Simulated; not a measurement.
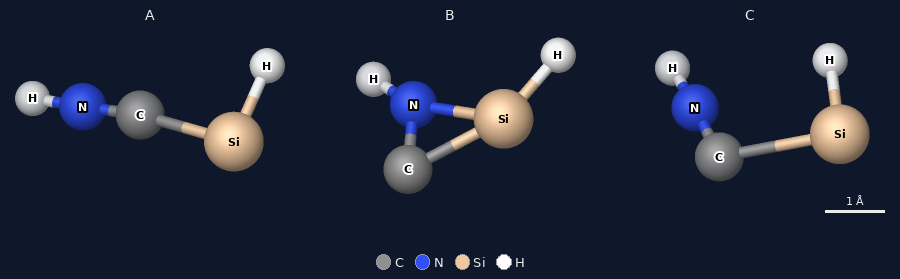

3 geometries from one relaxation of CH$_{2}$NSi (charge +1), in shuffled order. The picture is a ball-and-stick view, seen at a tilt.

These are results of an electronic-structure code, RKS PBE0-D4/def2-TZVP, not measurements. Set-up: force threshold 0.005 eV/Å; at most 200 steps.

### Order the frames from highest to lowest energy.

B, C, A. They are steps 0, 14, 26, at +188.6 kJ/mol, +103.8 kJ/mol relative to the last. The largest move after the best rigid fit is that of the C atom, 1.12 Å. Largest moves by element: C 1.12 Å, Si 0.82 Å, H 0.78 Å, N 0.58 Å. Near-neighbour distances that change, for instance: N–Si 1.805 → 3.124 Å, C–N 1.289 → 1.145 Å, C–Si 1.860 → 1.985 Å, H–Si 1.446 → 1.515 Å. Bonds break: N–Si (1.81 → 3.12 Å). Bond angles that change, for instance: N–C–Si 67.2° → 172.8°, C–Si–H 152.5° → 84.7°, C–N–H 128.7° → 178.9°. The energy falls by 188.6 kJ/mol in 24 accepted moves (26 points after the start). The largest force component goes from 1.8 to 0.00038 eV/Å. The line search rejected the trial steps at points 6, 11 of the run.

Time and hardware: the PBE0-D4/def2-TZVP relaxation behind this (5 atoms in its input) needed 29 s (wall time) on 2 threads of Arm Neoverse V2. Launch command: `dft run in.yaml --threads 2 --pin off --events-out ev --progress --plain --max-ram 4352MiB`. The host was shared with other jobs. The program was a development build.
